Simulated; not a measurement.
# The crystal structure of HfPbS₃

HfPbS₃ in the cubic space group Pm3̄m, with a = 4.969 Å. Cell and atoms were relaxed with PBE.

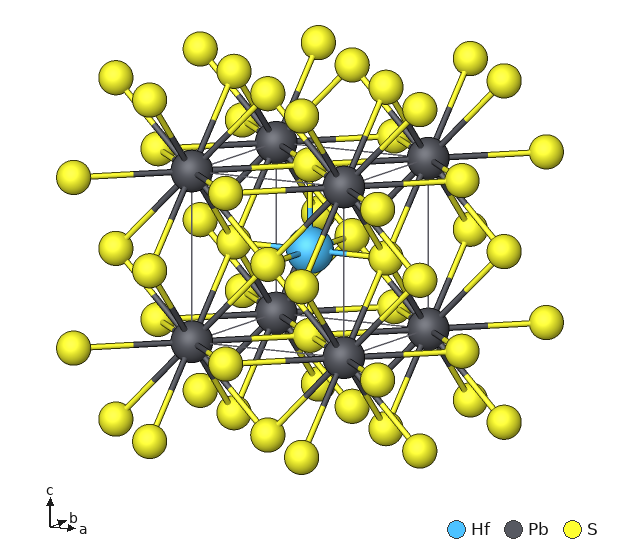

Thin lines mark the conventional cell. Atoms beyond the cell are drawn where they complete the neighbours of those inside.

**By how many S atoms is Hf surrounded, and in which shape?** Six S, at the corners of a regular octahedron, 2.48 Å away.

**By how many S atoms is Pb surrounded, and in which shape?** Twelve S, at the corners of a regular cuboctahedron, 3.51 Å away.

The structure was constructed for the calculation and doesn't come from an experiment.

The run (cell relaxation, PBE, HfPbS3, 5 atoms, k-mesh 6×6×6, cutoff 420 eV) took 5.1 s on 4 threads of Intel Xeon Platinum 8488C (Sapphire Rapids), shared host.
